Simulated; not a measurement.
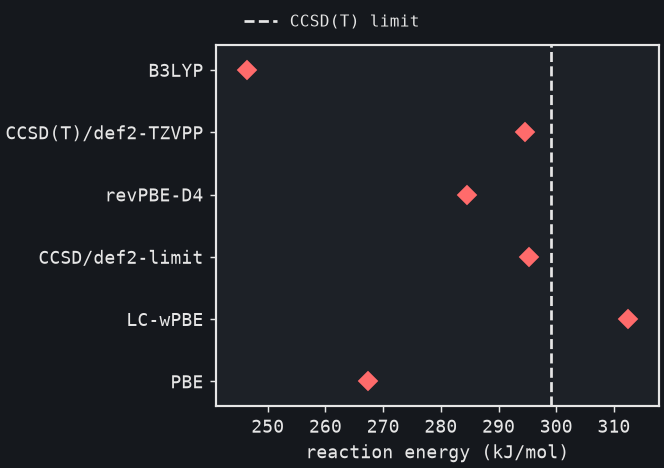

Electronic reaction energy of SiI₂Cl₂ (Cl[Si](Cl)(I)I) → SiCl₂ (Cl[Si]Cl) [singlet] + I₂ (II) (SMILES in brackets) at several levels (functionals in def2-TZVPP unless a basis is named), isolated molecules at PBE0-D4 triple-zeta geometries, minima by their frequencies, no zero-point or thermal terms. The line is frozen-core CCSD(T) at the basis limit (MP2 extrapolated from triple and quadruple zeta, plus CCSD(T) less MP2 in a smaller set). No dispersion term is added to B3LYP, LC-wPBE and PBE. The distance of CCSD(T)/def2-TZVPP to the limit includes basis error. Core potentials past Kr. The limit lies 4.5 kJ/mol from CCSD(T)/def2-TZVPP, so the line itself is uncertain by a part of that.

Which level comes closest to the line (CCSD(T) limit), and which misses most?

Answer. Closest CCSD/def2-limit (295.2 kJ/mol), against 299.1 kJ/mol; farthest B3LYP (246.3 kJ/mol).

What do zero-point energy and temperature add?

Answer. Zero-point change −6.3 kJ/mol; at 298.15 K and 1 bar the CCSD(T) limit plus thermal terms gives an enthalpy of reaction of 293.7 and a free energy of 247.9 kJ/mol (harmonic PBE0-D4 modes, ideal gas).

Caveats: outer-core shells are correlated without core-valence functions, which makes the correlated values less sure; spin-orbit coupling is left out, and with I it can shift these values.
